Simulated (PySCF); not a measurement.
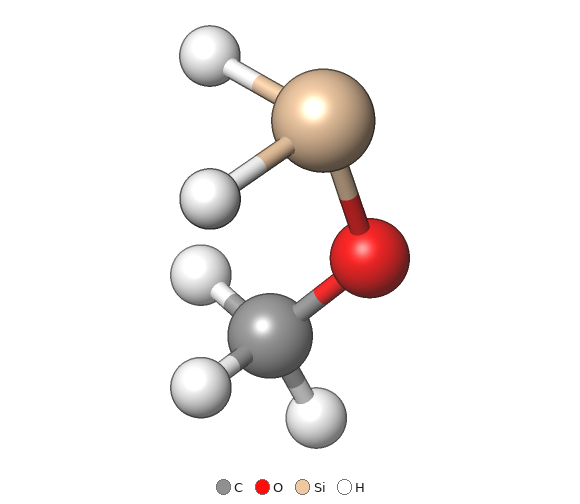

The species has charge −1 and is a spin singlet. Computed geometry: PBE0-D3(BJ)/def2-SVP optimisation. No frequency run is at hand to confirm it as a minimum. Properties computed with CAM-B3LYP/def2-SVPD in dichloromethane (IEF-PCM) (PySCF 2.14.0).

Give the HOMO energy (Kohn–Sham orbital) at this level.

−5.55 eV.

Give the mean static polarisability at this level.

92.9 bohr³.

Timing: the TDDFT CAM-B3LYP/def2-SVPD run behind this (8 atoms in its input) needed 3.7 s of wall time on one thread of Intel Xeon Platinum 8581C, with a peak memory of 0.49 GiB. The host was shared with other jobs, which can slow a run.
